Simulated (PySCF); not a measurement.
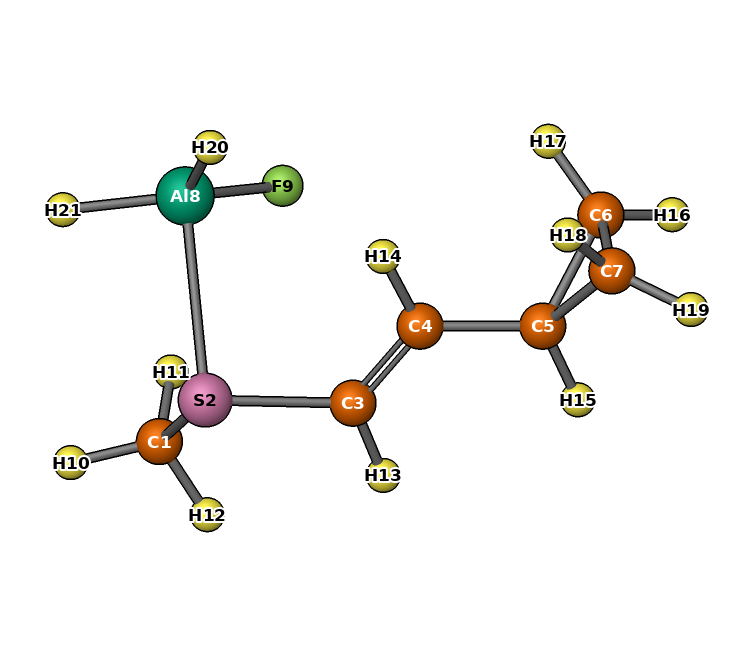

The questions are on isotropic NMR shieldings of the C atoms. The computed structure is the end point of a GFN2-xTB optimisation. No frequency run is at hand to confirm it as a minimum. Level of theory: GIAO PBE0/pcSseg-1 NMR shielding, non-relativistic, gas phase (PySCF 2.14.0).

List the isotropic NMR shieldings of the C atoms.

| atom | σ (ppm) |
| --- | --- |
| C1 | 160.6 |
| C3 | 67.5 |
| C4 | 28.9 |
| C5 | 167.5 |
| C6 | 176.4 |
| C7 | 176.4 |

The geometry is semi-empirical. Around Al such bond lengths and angles can be off by a tenth of an ångström or more and by several degrees, and values that hang on the shape move with them.

Timing: the PBE0/pcSseg-1 NMR shielding run behind this (21 atoms in its input) took 1.9 min of wall time on one thread of Arm Neoverse N1, with a peak memory of 1 GiB. The host was shared, so the time is rough.
